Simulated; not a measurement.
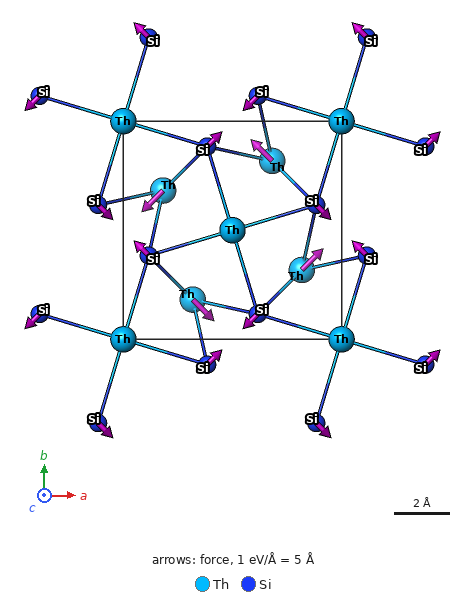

Starting geometry of solid Th3Si2 (built on the U3Si2 type) (coarse preliminary run) with the computed forces as purple arrows. A ball-and-stick model of the cell of the calculation, seen along the c axis.

These are results of an electronic-structure code, DFT PBE, scalar-relativistic, plane waves, PAW, not measurements.

Input file:
```yaml
crystal:
  lattice:
    - [8.0641216397, 0.0, 0.0]
    - [0.0, 8.0641216397, 0.0]
    - [0.0, 0.0, 4.2758618911]
  atoms:
    - { symbol: Th, position: [0.0, 0.0, 0.0] }
    - { symbol: Th, position: [0.5, 0.5, 0.0] }
    - { symbol: Th, position: [0.1821, 0.6821, 0.5] }
    - { symbol: Th, position: [0.6821, 0.8179, 0.5] }
    - { symbol: Th, position: [0.3179, 0.1821, 0.5] }
    - { symbol: Th, position: [0.8179, 0.3179, 0.5] }
    - { symbol: Si, position: [0.3841, 0.8841, 0.0] }
    - { symbol: Si, position: [0.8841, 0.6159, 0.0] }
    - { symbol: Si, position: [0.1159, 0.3841, 0.0] }
    - { symbol: Si, position: [0.6159, 0.1159, 0.0] }
basis:
  ecutwfc: 420
  ecutrho_ratio: 4
kpoints:
  mp_grid: { grid: [4, 4, 4] }
hamiltonian:
  xc: pbe
scf:
  occupations: { method: gaussian, width: 0.05 }
output:
  forces: true
  stress: true
  eigenvalues: true
relax:
  f_tol: 0.04
  max_steps: 40
  cell: { stress_tol: 0.4, fix: [volume] }
```

Command:
```bash
dft run input.yaml --threads 8 --pin off --max-ram 12288MiB --backend cpu --events-out ev --progress --plain --runs-dir out
```

Question: Is this structure relaxed? If not, where do the atoms go?

Answer: It isn't relaxed: the largest force vector, on Th atoms, is 0.23 eV/Å. The atoms end up moving mostly along the starting forces (cosine between the two patterns 0.88). After 2 accepted moves (3 points after the start) the energy has fallen by 2.1 meV per atom. The largest force component goes from 0.16 to 0.02 eV/Å. The pressure goes from −6.30 to −6.30 GPa. The SCF was repeated once at an unchanged geometry on a basis and grid sized afresh for the cell, which shifted the energy by less than 0.05 meV per atom at most. The largest moves relative to the cell, 0.040 Å, are those of Th3, Th4, Th5 and Th6. Th6 goes along [1 1 0]. By element the largest moves are Th 0.040 Å, Si 0.004 Å. The drawn cell changes at constant volume: a = b 8.064 → 8.053 Å (−0.1 %), c 4.276 → 4.288 Å (+0.3 %). Among the contacts that change: Th3–Si7 3.143 → 3.177 Å, Th3–Si8 3.260 → 3.235 Å. The space group stays P4/mbm (No. 127). The run took 13 s on 8 threads of Arm Neoverse V2 (shared host), peak memory 1.3 GiB.
